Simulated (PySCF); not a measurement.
# C₄H₉AlBF (SMILES F/C=C/CB[CH2][AlH2]): what the fields show

The calculation's input:

```
{"job": {"kind": "uv", "xc": "PBE0", "basis": "def2-SVPD", "nstates": 8, "ntriplets": 3}, "charge": 0, "multiplicity": 1}
F     -1.400821     0.708957     2.183773
C     -1.494624     0.099442     0.974226
C     -1.008497     0.690563    -0.113494
C     -0.875491     0.009932    -1.418679
B      0.541600    -0.770385    -1.381046
C      1.623231    -0.249537    -0.436338
Al     0.952060     0.013120     1.490442
H     -2.034382    -0.833513     1.026583
H     -0.586548     1.684513    -0.003272
H     -0.905756     0.728510    -2.237736
H     -1.688806    -0.700468    -1.569023
H      0.637289    -1.761935    -1.999878
H      2.598975    -0.732627    -0.526065
H      1.781624     0.840793    -0.526231
H      0.653065    -1.153388     2.462173
H      1.199483     1.434969     2.063156
```

Run with:

```sh
OMP_NUM_THREADS=1 python probes_run.py task.json out
```

Geometry: GFN2-xTB.

Theory: PySCF 2.14.0, PBE0/def2-SVPD, SCF density, gas phase.

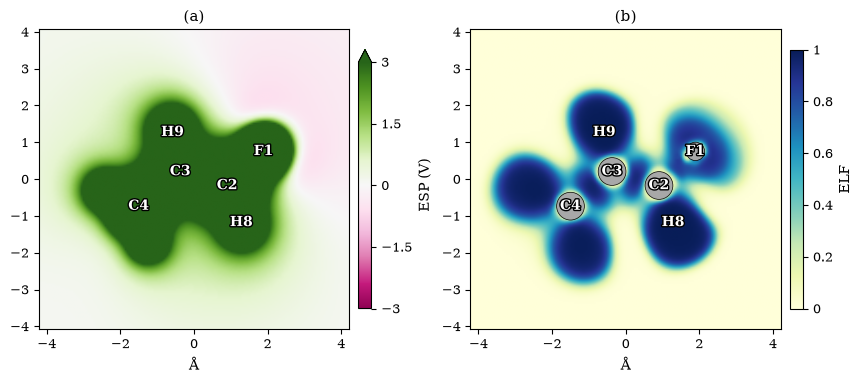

Figure 1. (a) electrostatic potential; (b) electron localisation function on the plane of atoms C2, C3 and H9. Grey discs cover the atomic cores in the ELF map.

Question: Describe what can be read from this map.

Answer: The plane passes through F, C and H nuclei. C–C (1.33 Å): the ELF peaks at about 0.95 between the atoms; a short, multiple covalent bond. C–F (1.36 Å): the ELF peaks at about 0.85 between the atoms (a shared but strongly polarised pair). C–H (1.08 Å): the ELF climbs to about 1 towards the hydrogen, as it does in any bond to H: a covalent bond by its length. C–C (1.48 Å): the ELF peaks at about 0.95 between the atoms: localised, covalent bonding. The ELF also peaks beside F1, away from the bonds: lone-pair regions. In this plane, outside the dense part of the molecule, the potential is most negative (−0.6 V) near F1.

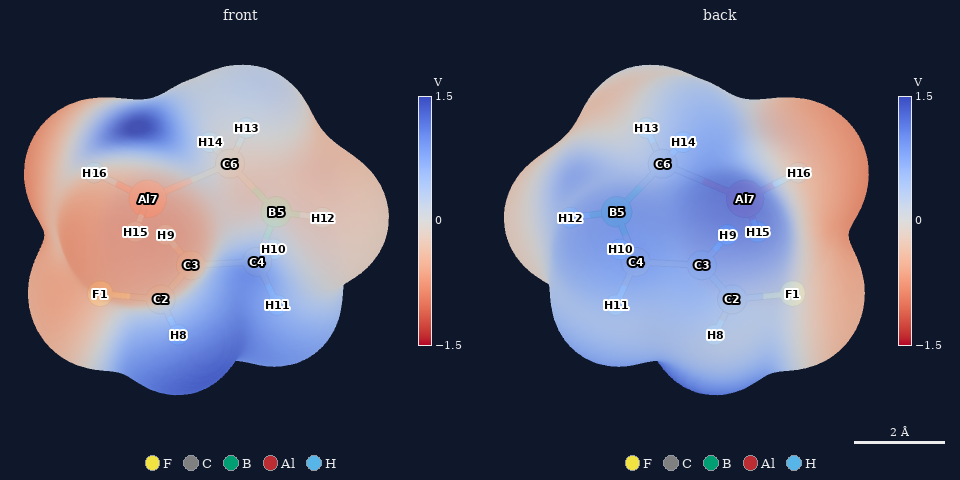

Figure 2. The molecular electrostatic potential painted on the density surface at 0.001 e/bohr³, seen from the front and from behind; the colour scale runs from red (negative) to blue (positive).

Question: Describe the electrostatic potential map.

Answer: The most negative region (about −0.8 V) lies over H16, the most positive (about +1.4 V) over Al7.

Timing: the TDDFT PBE0/def2-SVPD run behind this (16 atoms in its input) took 80 s on one thread of Arm Neoverse N1, with a peak memory of 0.85 GiB. The host was shared, so the time is rough.
